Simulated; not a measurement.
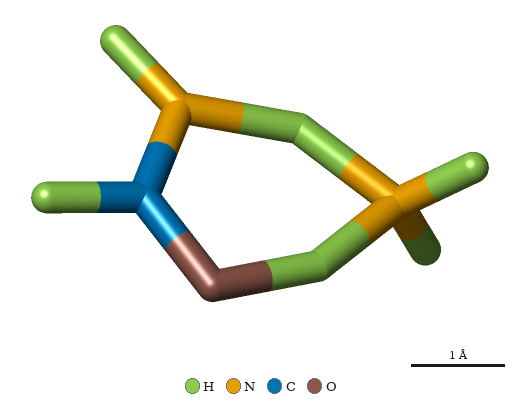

This is the input geometry for a saddle-point search of CH6N2O (coarse preliminary run). Style: stick. Shown at a tilt.

The reaction that was planned forms O5–H6, H1–N7 and breaks H1–N2, H6–N7 (atoms numbered from 1 in input order).

Computed with RKS PBE0-D4/def2-SVP.

Input
```yaml
crystal:
  periodic: [false, false, false]
  atoms:
    - {symbol: H, position_ang: [-0.477410, 0.736457, 0.250173]}
    - {symbol: N, position_ang: [0.499611, 0.319546, 1.075055]}
    - {symbol: C, position_ang: [1.054332, -0.733688, 0.538914]}
    - {symbol: H, position_ang: [1.896748, -1.238895, 1.057044]}
    - {symbol: O, position_ang: [0.696985, -1.233250, -0.570380]}
    - {symbol: H, position_ang: [-0.265476, -0.494358, -0.980229]}
    - {symbol: N, position_ang: [-1.130217, 0.524911, -0.898546]}
    - {symbol: H, position_ang: [0.869754, 0.631706, 1.965491]}
    - {symbol: H, position_ang: [-1.036512, 1.237092, -1.620619]}
    - {symbol: H, position_ang: [-2.107913, 0.250478, -0.816704]}
basis:
  gaussian: {orbitals: def2-SVP}
hamiltonian: {xc: pbe0, dispersion: d4}
saddle:
  f_tol: 0.04
  max_steps: 70
  order_check: false
  mode_guess:
    - [-1.2143, 0.1519, -1.4718]
    - [0.7265, -0.3100, 0.6133]
    - [0.0000, 0.0000, 0.0000]
    - [0.0000, 0.0000, 0.0000]
    - [-0.7515, 0.5769, -0.3200]
    - [1.3972, -1.3381, 0.2590]
    - [-0.1579, 0.9192, 0.9195]
    - [0.0000, 0.0000, 0.0000]
    - [0.0000, 0.0000, 0.0000]
    - [0.0000, 0.0000, 0.0000]
```

What does the optimiser find from here?

Answer. The search converged after 12 steps with a largest force component of 0.00093 eV/Å and a curvature of −3.75 eV/Å² along the mode that it followed. The atom that moves furthest after the best rigid fit is H1 (0.17 Å). Largest moves by element: H 0.17 Å, N 0.07 Å, C 0.01 Å, O 0.01 Å. Among the contacts that change: H1–N7 1.338 → 1.136 Å, H6–N7 1.339 → 1.153 Å, H1–N2 1.345 → 1.511 Å, O5–H6 1.281 → 1.398 Å. Bond angles that change, for instance: H1–N7–H6 81.8° → 88.7°, C3–N2–H8 117.0° → 113.2°, H1–N7–H9 116.9° → 114.0°. The run took about 100 core-seconds on a shared host.

The structure at the end:

```xyz
10

H    -0.5836    0.7391    0.1167
N     0.4990    0.3327    1.0897
C     1.0511   -0.7204    0.5425
H     1.8946   -1.2284    1.0647
O     0.6938   -1.2228   -0.5638
H    -0.3578   -0.4017   -0.9828
N    -1.0828    0.4879   -0.8725
H     0.9195    0.5881    1.9774
H    -0.9730    1.2057   -1.5855
H    -2.0609    0.2199   -0.7863
```

The end point in the same view:

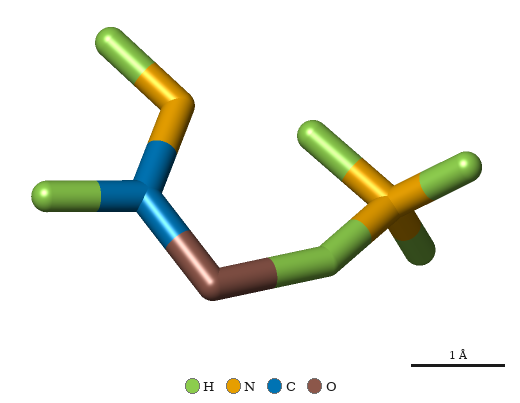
